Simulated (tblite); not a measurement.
Run report: C₅H₁₄FN₃Si, frequency calculation

C₅H₁₄FN₃Si, computed with GFN2-xTB harmonic vibrations, gas phase (tblite 0.8.0).

It belongs to a series of runs on one base structure; here: H on C replaced by NH2.

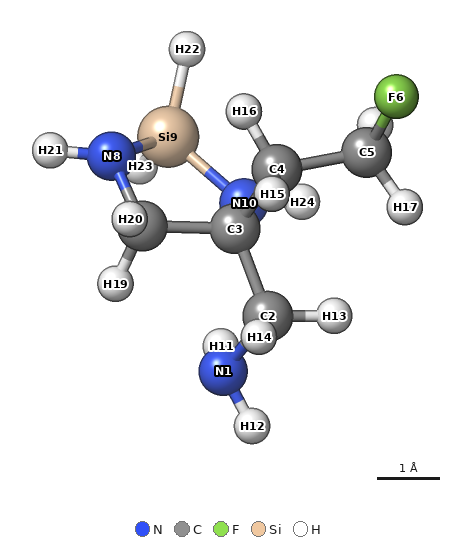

*The structure (ball-and-stick view, seen at a tilt; atoms are numbered from 1 in the order of the input).*

Bond lengths as drawn: C–C 1.52 to 1.54 Å, C–F 1.38 Å, C–H 1.09 to 1.10 Å, C–N 1.45 Å, H–N 1.01 to 1.02 Å, H–Si 1.47 Å and N–Si 1.72 Å.

## Input
```
{"job": {"kind": "ir", "xc": "GFN2-xTB", "basis": "xTB"}, "charge": 0, "multiplicity": 1}
N      1.999210    -1.095176    -1.252247
C      0.599001    -1.332881    -0.945655
C     -0.005891    -0.091490    -0.268168
C     -1.517699    -0.268829    -0.018243
C     -1.869779    -1.296978     1.045939
F     -3.234416    -1.330588     1.222645
C      0.195527     1.156230    -1.144336
N      0.185102     2.292487    -0.246900
Si     0.787417     1.880305     1.308485
N      0.724254     0.199472     0.946624
H      2.453973    -0.718380    -0.425502
H      2.460531    -1.962372    -1.503042
H      0.448781    -2.201635    -0.281991
H      0.074066    -1.529689    -1.885274
H     -2.007929    -0.550636    -0.952196
H     -1.910386     0.698180     0.301992
H     -1.576941    -2.312823     0.760763
H     -1.442639    -1.038835     2.020705
H      1.144901     1.057358    -1.681912
H     -0.612749     1.247091    -1.876393
H      0.369834     3.168681    -0.704573
H     -0.158500     2.401370     2.298798
H      2.180524     2.181766     1.652975
H      0.702075    -0.532863     1.635061
```

The first line tells a small driver script what to run in tblite; the rest is the geometry in Å.

Command:
```bash
OMP_NUM_THREADS=1 python <driver script> task.json out
```

## Output
```
mode    cm-1     km/mol
  1      56.5      0.30
  2      62.0      5.83
  3     101.3      0.27
  4     124.9      3.99
  5     135.0      0.68
  6     195.9      8.75
  7     238.4     11.59
  8     249.9     40.84
  9     311.2     31.30
 10     328.7      7.55
 11     359.7      0.82
 12     397.0     17.40
 13     424.5      0.77
 14     465.1    166.81
 15     482.5      8.79
 16     526.4     14.96
 17     564.9    110.73
 18     584.8     28.93
 19     610.6     67.18
 20     691.9    115.97
 21     791.5      6.66
 22     806.7     36.80
 23     832.5    190.04
 24     866.9     59.74
 25     872.2     65.95
 26     926.0    137.84
 27     954.8     30.42
 28     979.7     50.88
 29    1007.0     20.66
 30    1031.5     53.44
 31    1071.6     19.04
 32    1081.7     36.29
 33    1108.4      3.16
 34    1109.4     15.51
 35    1138.4     39.19
 36    1154.1      1.01
 37    1175.7    114.43
 38    1204.3      9.85
 39    1222.0     18.24
 40    1242.4    102.11
 41    1263.8     16.78
 42    1271.6      4.08
 43    1284.1     14.27
 44    1308.4     16.30
 45    1352.5     21.54
 46    1356.0      8.18
 47    1366.1     31.44
 48    1450.1      0.02
 49    1469.7      3.11
 50    1486.2      2.83
 51    1492.9      1.64
 52    1542.6     41.43
 53    2203.6    514.90
 54    2246.0    220.70
 55    2814.9    104.51
 56    2908.9     37.66
 57    2938.8     25.01
 58    2939.0     38.62
 59    2946.0     28.83
 60    2951.2     53.87
 61    2984.8     52.03
 62    2995.0     21.87
 63    3374.3     10.56
 64    3417.8      6.71
 65    3488.8      2.55
 66    3492.5      4.69
```

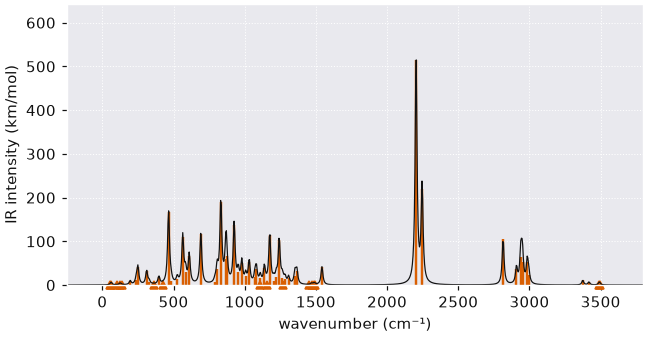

*Harmonic infrared spectrum, unscaled: sticks (degenerate modes added up, dark ones marked on the axis) with a Lorentzian envelope of 16 cm⁻¹ full width, scaled to the tallest stick.*

66 modes from 56 to 3492 cm⁻¹, none imaginary. The strongest line is at 2204 cm⁻¹ (515 km/mol).

## Key numbers

- outcome: converged
- total energy: −901.1635 eV
- zero-point energy: 122.7050 kcal/mol
- hardware: 1 CPU thread, shared host
- wall time: 1.3 s
- peak memory: 0.24 GiB

Hardware used: one thread of Arm Neoverse V1. The machine was shared with other jobs.
